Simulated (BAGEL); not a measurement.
**C4N2 (2-butynedinitrile) at B3LYP/6-31G(d) (density fitting with qzvpp-jkfit, spherical functions)**

What is the energy change on altering one bond length of C4N2 (2-butynedinitrile) at B3LYP/6-31G* (density fitting with qzvpp-jkfit, spherical functions)? 

The results are computed with BAGEL 1.2.2.

14 further runs of the same task are left out: 6 that didn't finish, 8 set aside as unsound or not needed.

### Step 1. The molecule

C4N2: 6 atoms, total charge 0, spin state singlet. SMILES: `N#CC#CC#N`. The shape is that of a GFN2-xTB optimisation.

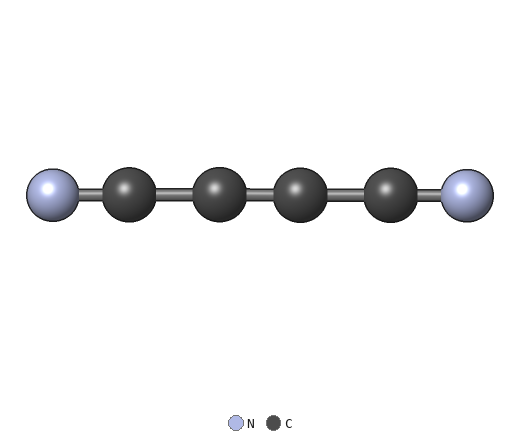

The structure, seen from a chosen angle (nitrogen light blue, carbon dark grey).

### Step 2. The energy at B3LYP/6-31G(d) (density fitting with qzvpp-jkfit, spherical functions)

File input.json:

```json
{ "bagel": [

{
  "title": "molecule",
  "basis": "6-31gs.json",
  "df_basis": "qzvpp-jkfit",
  "angstrom": true,
  "geometry": [
    { "atom": "N", "xyz": [       0.017410,      -3.015110,       0.784650 ] },
    { "atom": "C", "xyz": [       0.011690,      -1.902480,       0.497960 ] },
    { "atom": "C", "xyz": [       0.004600,      -0.587980,       0.153080 ] },
    { "atom": "C", "xyz": [      -0.008180,       0.589410,      -0.147320 ] },
    { "atom": "C", "xyz": [      -0.011200,       1.903060,      -0.495720 ] },
    { "atom": "N", "xyz": [      -0.014320,       3.013100,      -0.792650 ] }
  ]
},

{ "title": "ks", "xc_func": "b3lyp" },

{ "title": "print", "file": "orbitals.molden", "orbitals": true }

]}
```

The basis set 6-31G* is read from a file made from the Basis Set Exchange's data (not shown).

Launch:

```console
BAGEL_NUM_THREADS=1 BAGEL input.json > input.out
```

Standard output:

```text
* using 1 threads per process

  ===============================================================
  ===============================================================

  *** Geometry ***

  { "atom" : "N", "xyz" : [      0.032900,     -5.697732,      1.482774 ] },
  { "atom" : "C", "xyz" : [      0.022091,     -3.595166,      0.941008 ] },
  { "atom" : "C", "xyz" : [      0.008693,     -1.111121,      0.289279 ] },
  { "atom" : "C", "xyz" : [     -0.015458,      1.113823,     -0.278394 ] },
  { "atom" : "C", "xyz" : [     -0.021165,      3.596262,     -0.936775 ] },
  { "atom" : "N", "xyz" : [     -0.027061,      5.693934,     -1.497891 ] },

  Number of auxiliary basis functions:      454

  Since a DF basis is specified, we compute 2- and 3-index integrals:
    o Being stored without compression. Storage requirement is 0.026 GB

  Number of basis functions:       84
  Number of electrons      :       38

    * METHOD: MOLECULE                             0.20

  *** Kohn-Sham DFT ***

    * Removing 9988 points whose weight is below 1.00e-10
    * Grid points: 79448

  === Nuclear Repulsion ===
   144.6120979733

       - DIIS with orbital gradients will be used.

  === KS iteration (b3lyp / 6-31gs.json) ===
      0       -222.53352028          0.13746515           0.26
      1       -212.79507813          0.15288119           0.25
      2       -197.01195169          0.22271339           0.25
      3       -242.58737039          0.14742969           0.26
      4       -243.88518295          0.14578582           0.25
      5       -251.96291914          0.12062323           0.25
      6       -250.74481683          0.12860513           0.25
      7       -218.53038202          0.15061292           0.25
      8       -249.79068635          0.10678824           0.25
      9       -255.66500248          0.09050408           0.26
     10       -257.69659802          0.07346715           0.26
     11       -261.30327105          0.03411712           0.25
     12       -261.09176631          0.03917654           0.25
     13       -260.70615237          0.04928162           0.25
     14       -261.74919870          0.01151775           0.25
     15       -261.79973889          0.00336059           0.25
     16       -261.80384696          0.00158059           0.25
     17       -261.80490336          0.00010959           0.25
     18       -261.80490719          0.00008534           0.25
     19       -261.80491000          0.00004013           0.25
     20       -261.80491058          0.00001265           0.26
     21       -261.80491064          0.00000349           0.25
     22       -261.80491064          0.00000182           0.25
     23       -261.80491065          0.00000064           0.25
     24       -261.80491065          0.00000026           0.25
     25       -261.80491065          0.00000017           0.25
     26       -261.80491065          0.00000016           0.25
     27       -261.80491065          0.00000007           0.25
     28       -261.80491065          0.00000003           0.26
     29       -261.80491065          0.00000001           0.26
     30       -261.80491065          0.00000001           0.26
    * SCF iteration converged.

    * Permanent dipole moment:
           (    0.001952,    -0.001442,    -0.005777) a.u.

    * METHOD: KS                                   8.22

    * METHOD: PRINT                                0.02

  ===============================================================
```

It took 8.7 s on 1 thread of Arm Neoverse V1, shared host; peak memory 0.33 GiB.

### Step 3. The distorted shape, same level

File job.json:

```json
{ "bagel": [

{
  "title": "molecule",
  "basis": "6-31gs.json",
  "df_basis": "qzvpp-jkfit",
  "angstrom": true,
  "geometry": [
    { "atom": "N", "xyz": [       0.017878,      -3.181585,       0.829181 ] },
    { "atom": "C", "xyz": [       0.012158,      -2.068955,       0.542491 ] },
    { "atom": "C", "xyz": [       0.005068,      -0.754455,       0.197611 ] },
    { "atom": "C", "xyz": [      -0.007712,       0.422935,      -0.102789 ] },
    { "atom": "C", "xyz": [      -0.010732,       1.736585,      -0.451189 ] },
    { "atom": "N", "xyz": [      -0.014320,       3.013100,      -0.792650 ] }
  ]
},

{
  "title": "ks",
  "xc_func": "b3lyp"
},

{
  "title": "print",
  "file": "orbitals.molden",
  "orbitals": true
}

]}
```

The basis set 6-31G* is read from a file made from the Basis Set Exchange's data (not shown).

Launch:

```console
BAGEL_NUM_THREADS=1 BAGEL job.json > job.out
```

Standard output:

```text
* using 1 threads per process

  ===============================================================
  ===============================================================

  *** Geometry ***

  { "atom" : "N", "xyz" : [      0.033785,     -6.012324,      1.566925 ] },
  { "atom" : "C", "xyz" : [      0.022975,     -3.909758,      1.025159 ] },
  { "atom" : "C", "xyz" : [      0.009577,     -1.425713,      0.373431 ] },
  { "atom" : "C", "xyz" : [     -0.014574,      0.799231,     -0.194243 ] },
  { "atom" : "C", "xyz" : [     -0.020281,      3.281670,     -0.852624 ] },
  { "atom" : "N", "xyz" : [     -0.027061,      5.693934,     -1.497891 ] },

  Number of auxiliary basis functions:      454

  Since a DF basis is specified, we compute 2- and 3-index integrals:
    o Being stored without compression. Storage requirement is 0.026 GB

  Number of basis functions:       84
  Number of electrons      :       38

    * METHOD: MOLECULE                             0.20

  *** Kohn-Sham DFT ***

    * Removing 9774 points whose weight is below 1.00e-10
    * Grid points: 79662

  === Nuclear Repulsion ===
   141.0004606056

       - DIIS with orbital gradients will be used.

  === KS iteration (b3lyp / 6-31gs.json) ===
      0       -222.35384299          0.15985702           0.27
      1       -204.02042866          0.17326082           0.26
      2       -201.46045667          0.19526253           0.26
      3       -242.42442944          0.11194487           0.26
      4       -226.56056874          0.14093908           0.25
      5       -260.26392727          0.05863272           0.26
      6       -260.81965236          0.04701018           0.25
      7       -261.07726599          0.03392272           0.25
      8       -261.25991386          0.03594290           0.26
      9       -261.75960985          0.00454044           0.25
     10       -261.76558959          0.00300224           0.26
     11       -261.76897726          0.00051156           0.26
     12       -261.76879394          0.00090926           0.26
     13       -261.76908563          0.00012168           0.25
     14       -261.76907943          0.00017759           0.25
     15       -261.76908742          0.00009492           0.25
     16       -261.76909168          0.00003258           0.25
     17       -261.76909203          0.00001657           0.26
     18       -261.76909211          0.00000934           0.26
     19       -261.76909211          0.00001027           0.25
     20       -261.76909215          0.00000192           0.26
     21       -261.76909214          0.00000331           0.26
     22       -261.76909215          0.00000187           0.26
     23       -261.76909215          0.00000045           0.26
     24       -261.76909215          0.00000033           0.26
     25       -261.76909215          0.00000016           0.27
     26       -261.76909215          0.00000007           0.25
     27       -261.76909215          0.00000005           0.25
     28       -261.76909215          0.00000004           0.26
     29       -261.76909215          0.00000002           0.26
     30       -261.76909215          0.00000001           0.26
    * SCF iteration converged.

    * Permanent dipole moment:
           (    0.001700,     0.046932,    -0.018205) a.u.

    * METHOD: KS                                   8.37

    * METHOD: PRINT                                0.02

  ===============================================================
```

Wall time 8.7 s (1 thread of Arm Neoverse V1, shared host); peak memory 0.33 GiB.

### Step 4. Results

Level: B3LYP/6-31G* (density fitting with qzvpp-jkfit, spherical functions).

| quantity | value |
| --- | --- |
| first shape: total energy | -261.80491 Eh |
| first shape: dipole moment | 0.02 D |
| first shape: HOMO energy | -8.93 eV |
| first shape: LUMO energy | -3.11 eV |
| first shape: HOMO–LUMO gap | 5.82 eV |
| distorted shape: total energy | -261.76909 Eh |
| distorted shape: dipole moment | 0.13 D |
| distorted shape: HOMO energy | -8.65 eV |
| distorted shape: LUMO energy | -3.59 eV |
| distorted shape: HOMO–LUMO gap | 5.06 eV |
| energy change with the C5–N6 bond stretched from 1.149 to 1.321 Å | 0.975 eV |

With the C5–N6 bond stretched from 1.149 to 1.321 Å the energy rises by 0.97 eV (22.5 kcal/mol). The first shape isn't relaxed at this level, so the change isn't measured from a minimum.
